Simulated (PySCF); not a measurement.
CH12SSi4

```xyz
18

C    -2.6833    0.5835    0.6139
S    -1.5445   -0.2703    1.7427
Si   -0.0327   -0.8883    0.3034
Si   -1.0229   -2.2654   -1.2923
Si    1.1470    1.0261   -0.3409
Si    3.1728    1.4026    0.7220
H    -3.4842    0.9948    1.2199
H    -3.0883   -0.1257   -0.1033
H    -2.1597    1.3848    0.0990
H     0.7944   -1.6786    1.2247
H    -2.0989   -3.1358   -0.8113
H     0.0089   -3.1157   -1.8866
H    -1.5982   -1.4578   -2.3747
H     1.3320    0.9118   -1.8003
H     0.2782    2.2124   -0.2199
H     3.3224    0.5424    1.8974
H     3.3575    2.7844    1.1705
H     4.2909    1.1011   -0.1757
```

Geometry: GFN2-xTB.

Theory: CAM-B3LYP/def2-SVPD, SCF density, gas phase in PySCF 2.14.0.

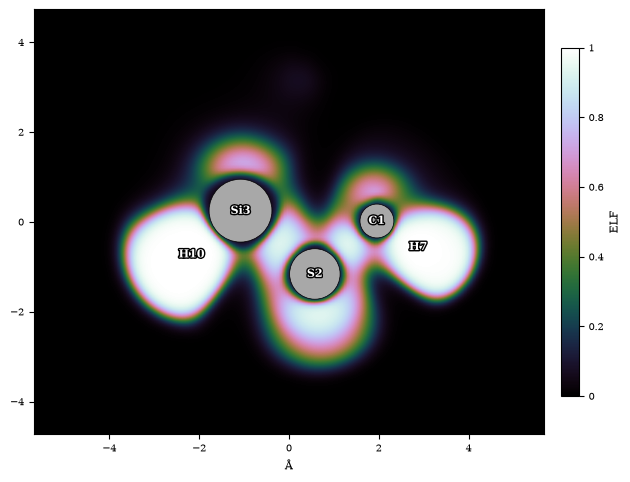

Figure 1. ELF on the plane of atoms S2, C1 and H7. Grey discs cover the atomic cores.

### Describe what can be read from this map.

Atoms in the plane: C, S, Si and H.
C–S (1.82 Å): the ELF peaks at about 0.95 between the atoms (a covalent bond).
Si–S (2.18 Å): the ELF peaks at about 0.90 between the atoms; a covalent bond.
C–H (1.09 Å): the ELF climbs to about 1 towards the hydrogen, as it does in any bond to H (an ordinary covalent bond to hydrogen).
Si–H (1.47 Å): the ELF climbs to about 1 towards the hydrogen.
The ELF also peaks beside S2, away from the bonds: lone-pair regions.

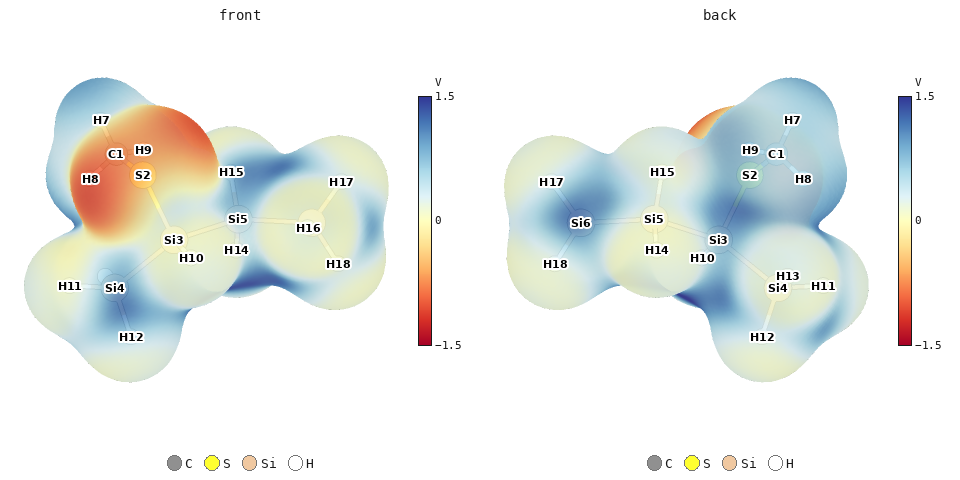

Figure 2. The electrostatic potential painted on the density surface at 0.002 e/bohr³, seen from the front and from behind; red is negative and blue positive.

### Where is the surface potential most negative and most positive?

The most negative region (about −1.0 V, or −23 kcal/mol for a unit charge) lies over S2, the most positive (about +1.4 V, or +32 kcal/mol for a unit charge) over Si3 and Si5.

### What dipole moment does the calculation give?

Its dipole moment is 1.37 D.

Time and hardware: the TDDFT CAM-B3LYP/def2-SVPD run behind this (18 atoms in its input) took 72 s on one thread of Arm Neoverse V2, with a peak memory of 1.2 GiB. The host was shared with other jobs, which can slow a run.
